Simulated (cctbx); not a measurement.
# Bonding in the diffraction of CaS

CaS (space group Fm3̄m, No. 225), a = 5.718 Å. Static structure factors of the conventional cell, from a density by PBE in GPAW (a 450 eV cutoff and 6 × 6 × 6 k-points), are set against those of free spherical atoms at the same places. The cell and the atoms were relaxed with PBE first. The right panel gives the relative changes of the structure factors for X-rays and for electrons, without the weakest reflections.

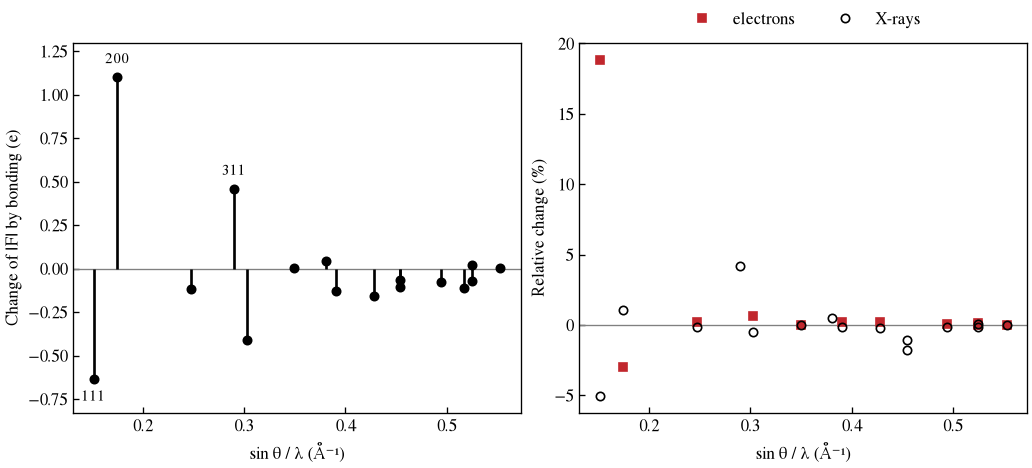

Among the reflections shown the largest change is on 200: |F| goes from 107.37 to 108.47 e, a change of +1.0 %. Past 0.35 Å⁻¹ no reflection shown changes by more than 0.16 e. The outer electrons, which bonding moves, are spread out in space, so they scatter to low angles; the compact cores rule the rest. Electrons feel the nuclei and the electrons together, and at low angles the two nearly cancel, so the same change of density weighs more: for electrons the structure factor of 111 changes by 18.8 %, for X-rays by −5.1 %.

```
reflection  d (Å)  free atoms (e)  crystal (e)  change (e)
       111  3.301           12.60        11.96      −0.637
       200  2.859          107.37       108.47       1.102
       220  2.022           92.14        92.03      −0.116
       311  1.724           10.98        11.44       0.460
       222  1.651           82.61        82.20      −0.412
       400  1.429           75.96        75.96       0.003
       331  1.312            7.84         7.88       0.042
       420  1.278           71.02        70.89      −0.131
```

Unless a measurement is named, the values are calculated.

Measured cost of this study's runs, whether or not they are used above (CaS), on shared hosts:

| program | run | level | atoms | k-mesh | cutoff | hardware | wall time |
| --- | --- | --- | --- | --- | --- | --- | --- |
| GPAW | SCF and density | PBE | 2 | 6×6×6 | 450 eV | 4 MPI ranks of Arm Neoverse V1 | 4.6 s |
| cctbx | structure factors | – | – | – | – | 1 thread of Arm Neoverse V1 | 0.36 s |

Each time is that of one step. Some steps read the files of earlier runs, which need not all be listed here.
